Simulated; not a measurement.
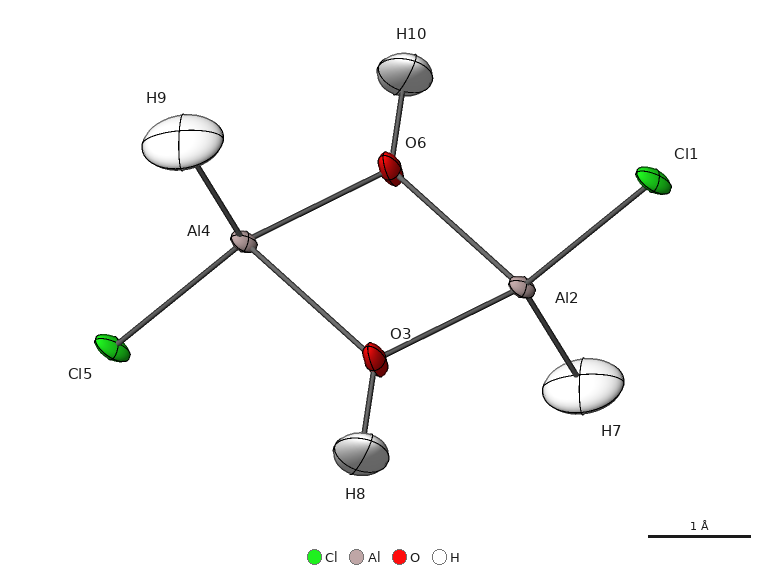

Displacement ellipsoids at the 50 % level, from the internal vibrations of the free molecule (harmonic, no overall translation or rotation; no half-axis is drawn under 0.075 Å). Vibrations computed with RKS PBE0-D4/def2-TZVP. Temperature: 298 K.

Which atom has the largest mean-square displacement?

H8, H10, with U_eq = 0.0578 Å².

Does H10 move more along its bond or across it?

Across it: the root-mean-square amplitude is 0.114 Å along the bond and up to 0.362 Å across, since bending and torsion are softer than stretching.

Give the displacement parameters, one line for each set of equivalent atoms.

```
    atom  U_eq (Å²)   rms amplitudes (Å)
Cl1, Cl5     0.0100  0.059, 0.089, 0.136
Al2, Al4     0.0059  0.056, 0.075, 0.094
  O3, O6     0.0117  0.068, 0.083, 0.154
  H7, H9     0.0436  0.112, 0.221, 0.263
 H8, H10     0.0578  0.107, 0.175, 0.362
```

Run time: the PBE0-D4/def2-TZVP vibrational analysis behind this (10 atoms in its input) took 10 min of wall time on 4 threads (processor not recorded). The program was a development build.
